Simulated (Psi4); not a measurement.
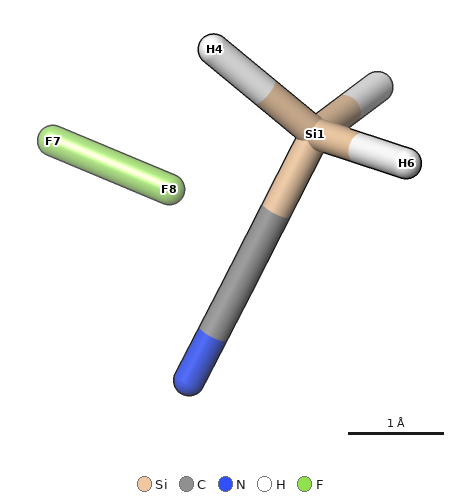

*The structure as given in the input (stick view, seen at a tilt; atoms are numbered from 1 in the order of the input).*

# Interaction calculation of CH3F2NSi (part 1 of 2)

System: CH3F2NSi, SMILES [H][Si]([H])([H])C#N.FF.
Method: SAPT0/jun-cc-pVDZ, RHF (Psi4 1.11).

**Input (job.inp)**
```
memory 1600 mb

molecule {
  0 1
  Si    -0.005910     0.005310    -0.607820
  C      0.007280    -0.009780     1.257730
  N      0.023780    -0.021100     2.402800
  H      1.395010     0.016460    -1.024950
  H     -0.715770     1.218710    -1.003950
  H     -0.704390    -1.209600    -1.023800
  --
  0 1
  F      1.660140     3.141930     1.432770
  F      0.470510     2.475830     1.250040
  symmetry c1
  no_reorient
  no_com
}

set basis jun-cc-pVDZ
set scf_type df
set freeze_core true

energy('sapt0')
```

Launch command:
```bash
psi4 -n 1 job.inp job.out
```

**What the program printed**
```
Psi4 1.11 release

   => Loading Basis Set <=

    Name: JUN-CC-PVDZ
    Role: ORBITAL
    Keyword: BASIS

   => Loading Basis Set <=

    Name: JUN-CC-PVDZ
    Role: ORBITAL
    Keyword: BASIS

  //>>>>>>>>>>>>>>>>>>>>>>>>>>>>>>>>>>>//
  //              Dimer HF             //
  //<<<<<<<<<<<<<<<<<<<<<<<<<<<<<<<<<<<//

   => Loading Basis Set <=

    Name: JUN-CC-PVDZ
    Role: ORBITAL
    Keyword: BASIS

         ---------------------------------------------------------
                                   SCF
                              RHF Reference
                        1 Threads,   1525 MiB Core
         ---------------------------------------------------------

  ==> Geometry <==

    Molecular point group: c1
    Full point group: C1

    Geometry (in Angstrom), charge = 0, multiplicity = 1:

       Center              X                  Y                   Z               Mass
    ------------   -----------------  -----------------  -----------------  -----------------
         SI          -0.005910000000     0.005310000000    -0.607820000000    27.976926534650
         C            0.007280000000    -0.009780000000     1.257730000000    12.000000000000
         N            0.023780000000    -0.021100000000     2.402800000000    14.003074004430
         H            1.395010000000     0.016460000000    -1.024950000000     1.007825032230
         H           -0.715770000000     1.218710000000    -1.003950000000     1.007825032230
         H           -0.704390000000    -1.209600000000    -1.023800000000     1.007825032230
         F            1.660140000000     3.141930000000     1.432770000000    18.998403162730
         F            0.470510000000     2.475830000000     1.250040000000    18.998403162730

  Running in c1 symmetry.

  Rotational constants: A =      0.16540  B =      0.03692  C =      0.03131 [cm^-1]
  Rotational constants: A =   4958.43283  B =   1106.71477  C =    938.55221 [MHz]
  Nuclear repulsion =  199.346505448149571

  Charge       = 0
  Multiplicity = 1
  Electrons    = 48
  Nalpha       = 24
  Nbeta        = 24

  ==> Algorithm <==

  SCF Algorithm Type is DF.
  DIIS enabled.
  MOM disabled.
  Fractional occupation disabled.
  Guess Type is SAD.
  Energy threshold   = 1.00e-08
  Density threshold  = 1.00e-08
  Integral threshold = 1.00e-12

  ==> Primary Basis <==

  Basis Set: JUN-CC-PVDZ
    Blend: JUN-CC-PVDZ
    Number of shells: 51
    Number of basis functions: 109
    Number of Cartesian functions: 114
    Spherical Harmonics?: true
    Max angular momentum: 2

   => Loading Basis Set <=

    Name: (JUN-CC-PVDZ AUX)
    Role: JKFIT
    Keyword: DF_BASIS_SCF

  ==> Integral Setup <==

  DFHelper Memory: AOs need 0.048 GiB; user supplied 1.118 GiB.
  SCF_SUBTYPE=INCORE selected. In-core MEM_DF algorithm will be used.
  Using in-core AOs.

  ==> MemDFJK: Density-Fitted J/K Matrices <==

    J tasked:                   Yes
    K tasked:                   Yes
    wK tasked:                   No
    Memory [MiB]:              1144
    Algorithm:                 Core
    Schwarz Cutoff:           1E-12
    Mask sparsity (%):       1.2457
    Fitting Condition:        1E-10

   => Auxiliary Basis Set <=

  Basis Set: (JUN-CC-PVDZ AUX)
    Blend: JUN-CC-PVDZ-JKFIT
    Number of shells: 174
    Number of basis functions: 506
    Number of Cartesian functions: 579
    Spherical Harmonics?: true
    Max angular momentum: 3

  Minimum eigenvalue in the overlap matrix is 7.3153190707E-04.
  Reciprocal condition number of the overlap matrix is 1.0667014307E-04.
    Using symmetric orthogonalization.

  ==> Pre-Iterations <==

  SCF Guess: Superposition of Atomic Densities via on-the-fly atomic UHF (no occupation information).

   -------------------------
    Irrep   Nso     Nmo
   -------------------------
     A        109     109
   -------------------------
    Total     109     109
   -------------------------

  ==> Iterations <==

                           Total Energy        Delta E     RMS |[F,P]|

   @DF-RHF iter SAD:  -580.13966019557620   -5.80140e+02   0.00000e+00
   @DF-RHF iter   1:  -581.57205793231049   -1.43240e+00   4.06929e-03 ADIIS/DIIS
   @DF-RHF iter   2:  -581.64684731452564   -7.47894e-02   2.69870e-03 ADIIS/DIIS
   @DF-RHF iter   3:  -581.68218539249972   -3.53381e-02   6.50871e-04 ADIIS/DIIS
   @DF-RHF iter   4:  -581.68518550353429   -3.00011e-03   1.90684e-04 ADIIS/DIIS
   @DF-RHF iter   5:  -581.68552450270283   -3.38999e-04   3.55172e-05 DIIS
   @DF-RHF iter   6:  -581.68553771025734   -1.32076e-05   1.34328e-05 DIIS
   @DF-RHF iter   7:  -581.68553897556183   -1.26530e-06   6.54236e-06 DIIS
   @DF-RHF iter   8:  -581.68553924420985   -2.68648e-07   1.52927e-06 DIIS
   @DF-RHF iter   9:  -581.68553928603137   -4.18215e-08   6.62714e-07 DIIS
   @DF-RHF iter  10:  -581.68553929844188   -1.24105e-08   3.22409e-07 DIIS
   @DF-RHF iter  11:  -581.68553930264761   -4.20573e-09   1.05433e-07 DIIS
   @DF-RHF iter  12:  -581.68553930304574   -3.98131e-10   3.00547e-08 DIIS
   @DF-RHF iter  13:  -581.68553930306689   -2.11458e-11   1.23120e-08 DIIS
   @DF-RHF iter  14:  -581.68553930306973   -2.84217e-12   4.85041e-09 DIIS
  Energy and wave function converged.

  ==> Post-Iterations <==

    Orbital Energies [Eh]
    ---------------------

    Doubly Occupied:

       1A    -68.832246     2A    -26.446108     3A    -26.445389
       4A    -15.589493     5A    -11.262811     6A     -6.181259
       7A     -4.287921     8A     -4.287019     9A     -4.287004
      10A     -1.802716    11A     -1.504783    12A     -1.229430
      13A     -0.833667    14A     -0.828364    15A     -0.814271
      16A     -0.774430    17A     -0.672042    18A     -0.669687
      19A     -0.631805    20A     -0.545984    21A     -0.539126
      22A     -0.536638    23A     -0.472878    24A     -0.471142

    Virtual:

      25A      0.043082    26A      0.055734    27A      0.057495
      28A      0.064242    29A      0.080057    30A      0.110604
      31A      0.116722    32A      0.125457    33A      0.141352
      34A      0.151632    35A      0.162743    36A      0.202879
      37A      0.205851    38A      0.219692    39A      0.228452
      40A      0.247743    41A      0.259053    42A      0.264944
      43A      0.285204    44A      0.290188    45A      0.328357
      46A      0.331404    47A      0.353926    48A      0.369507
      49A      0.399412    50A      0.435627    51A      0.470485
      52A      0.492006    53A      0.509789    54A      0.550823
      55A      0.595144    56A      0.611145    57A      0.617229
      58A      0.640972    59A      0.660764    60A      0.805727
      61A      0.873112    62A      0.913363    63A      0.937956
      64A      0.972770    65A      1.121187    66A      1.136394
      67A      1.141657    68A      1.211716    69A      1.214364
      70A      1.224328    71A      1.378664    72A      1.388505
      73A      1.442895    74A      1.449489    75A      1.503892
      76A      1.515115    77A      1.562698    78A      1.582811
      79A      1.676703    80A      1.709810    81A      1.733894
      82A      1.764279    83A      1.782991    84A      1.797775
      85A      1.910816    86A      1.945585    87A      1.962013
      88A      1.980907    89A      2.154789    90A      2.188014
      91A      2.192140    92A      2.295735    93A      2.298782
      94A      2.438574    95A      2.733714    96A      2.799786
      97A      2.816345    98A      2.916875    99A      3.393199
     100A      3.490813   101A      3.631504   102A      3.649569
     103A      3.858382   104A      3.862355   105A      3.922140
     106A      3.927265   107A      4.199801   108A      4.201081
     109A      5.120467

    Final Occupation by Irrep:
              A
    DOCC [    24 ]
    NA   [    24 ]
    NB   [    24 ]

  @DF-RHF Final Energy:  -581.68553930306973

   => Energetics <=

    Nuclear Repulsion Energy =            199.3465054481495713
    One-Electron Energy =               -1202.1716599257131293
    Two-Electron Energy =                 421.1396151744937129
    Total Energy =                       -581.6855393030698451

Computation Completed

Properties will be evaluated at   0.000000,   0.000000,   0.000000 [a0]

Properties computed using the SCF density matrix

 Multipole Moments:

 ------------------------------------------------------------------------------------
     Multipole            Electronic (a.u.)      Nuclear  (a.u.)        Total (a.u.)
 ------------------------------------------------------------------------------------

 L = 1.  Multiply by 2.5417464519 to convert [e a0] to [Debye]
 Dipole X            :        -36.4203879           36.4303292            0.0099413
 Dipole Y            :        -95.2741472           95.3430514            0.0689042
 Dipole Z            :        -71.3606563           69.8236607           -1.5369957
 Magnitude           :                                                    1.5385715

 ------------------------------------------------------------------------------------

	total time  =          2 seconds =       0.03 minutes

  //>>>>>>>>>>>>>>>>>>>>>>>>>>>>>>>>>>>//
  //            Monomer A HF           //
  //<<<<<<<<<<<<<<<<<<<<<<<<<<<<<<<<<<<//

  ==> Geometry <==

    Molecular point group: c1
    Full point group: C1

    Geometry (in Angstrom), charge = 0, multiplicity = 1:

       Center              X                  Y                   Z               Mass
    ------------   -----------------  -----------------  -----------------  -----------------
         SI          -0.005910000000     0.005310000000    -0.607820000000    27.976926534650
         C            0.007280000000    -0.009780000000     1.257730000000    12.000000000000
         N            0.023780000000    -0.021100000000     2.402800000000    14.003074004430
         H            1.395010000000     0.016460000000    -1.024950000000     1.007825032230
         H           -0.715770000000     1.218710000000    -1.003950000000     1.007825032230
         H           -0.704390000000    -1.209600000000    -1.023800000000     1.007825032230
      Gh(F)           1.660140000000     3.141930000000     1.432770000000    18.998403162730
      Gh(F)           0.470510000000     2.475830000000     1.250040000000    18.998403162730

  Running in c1 symmetry.

  Rotational constants: A =      0.16540  B =      0.03692  C =      0.03131 [cm^-1]
  Rotational constants: A =   4958.43283  B =   1106.71477  C =    938.55221 [MHz]
  Nuclear repulsion =   82.887837989854148

  Charge       = 0
  Multiplicity = 1
  Electrons    = 30
  Nalpha       = 15
  Nbeta        = 15

  ==> Iterations <==

                           Total Energy        Delta E     RMS |[F,P]|

   @DF-RHF iter SAD:  -381.90698115693607   -3.81907e+02   0.00000e+00
   @DF-RHF iter   1:  -382.91533610547202   -1.00835e+00   3.13322e-03 ADIIS/DIIS
   @DF-RHF iter   2:  -382.96392703217157   -4.85909e-02   2.51507e-03 ADIIS/DIIS
   @DF-RHF iter   3:  -382.99680947878807   -3.28824e-02   3.83394e-04 ADIIS/DIIS
   @DF-RHF iter   4:  -382.99862488512122   -1.81541e-03   1.36878e-04 ADIIS/DIIS
   @DF-RHF iter   5:  -382.99882552609154   -2.00641e-04   2.14425e-05 DIIS
   @DF-RHF iter   6:  -382.99883253136437   -7.00527e-06   5.38586e-06 DIIS
   @DF-RHF iter   7:  -382.99883285846340   -3.27099e-07   1.46864e-06 DIIS
   @DF-RHF iter   8:  -382.99883287913502   -2.06716e-08   1.55925e-07 DIIS
   @DF-RHF iter   9:  -382.99883287951002   -3.74996e-10   2.44085e-08 DIIS
   @DF-RHF iter  10:  -382.99883287951900   -8.98126e-12   6.35814e-09 DIIS
  Energy and wave function converged.

  ==> Post-Iterations <==

    Final Occupation by Irrep:
              A
    DOCC [    15 ]
    NA   [    15 ]
    NB   [    15 ]

  @DF-RHF Final Energy:  -382.99883287951900

   => Energetics <=

    Nuclear Repulsion Energy =             82.8878379898541482
    One-Electron Energy =                -691.7685881199606683
    Two-Electron Energy =                 225.8819172505875770
    Total Energy =                       -382.9988328795190000

Computation Completed

Properties will be evaluated at   0.000000,   0.000000,   0.000000 [a0]

Properties computed using the SCF density matrix

 Multipole Moments:

 ------------------------------------------------------------------------------------
     Multipole            Electronic (a.u.)      Nuclear  (a.u.)        Total (a.u.)
 ------------------------------------------------------------------------------------
```

The Psi4 run behind this (8 atoms in its input) took 9 s (wall time) on one thread of AMD EPYC 7B13 (Zen 3). The host was shared with other jobs, which can slow a run.
